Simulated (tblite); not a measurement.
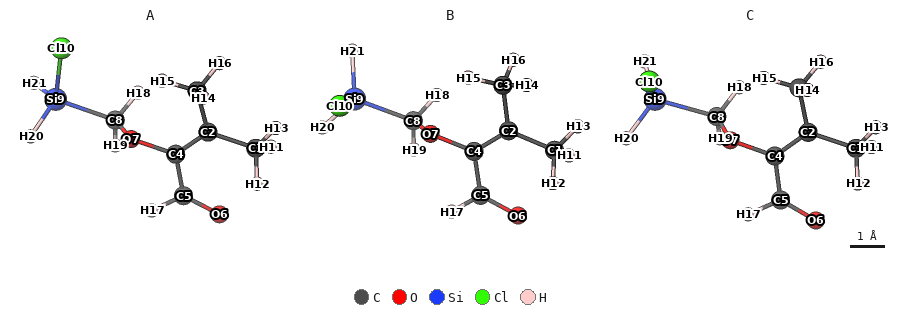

3 geometries from one relaxation of C₆H₁₁ClO₂Si, in shuffled order. The picture is a ball-and-stick view, seen from a free direction.

The calculation used GFN2-xTB geometry optimisation, gas phase in tblite 0.8.0. 

**Order the frames from highest to lowest energy.**

B, C, A. They are steps 0, 87, 187, at +12.0 kcal/mol, +1.11 kcal/mol relative to the last. The atom that moves furthest after the best rigid fit is Cl10 (1.91 Å). Largest moves by element: Cl 1.91 Å, H 1.52 Å, O 0.37 Å, C 0.26 Å, Si 0.13 Å. Some distances before and after: Si9–Cl10 2.082 → 2.004 Å, C5–O6 1.257 → 1.210 Å, C1–H13 1.129 → 1.087 Å, C8–Si9 1.871 → 1.909 Å. Among the angles between lasting bonds that change: C4–C5–H17 118.8° → 112.6°, H11–C1–H12 110.5° → 106.0°, C2–C3–H16 105.5° → 109.9°. Among other motions, groups turn about C8–Si9 by about 65°, C2–C3 by about 30°. The energy falls by 12.0 kcal/mol in 187 geometry steps. Cost: 2.1 s on 1 thread of Arm Neoverse V1, with other jobs on the host.
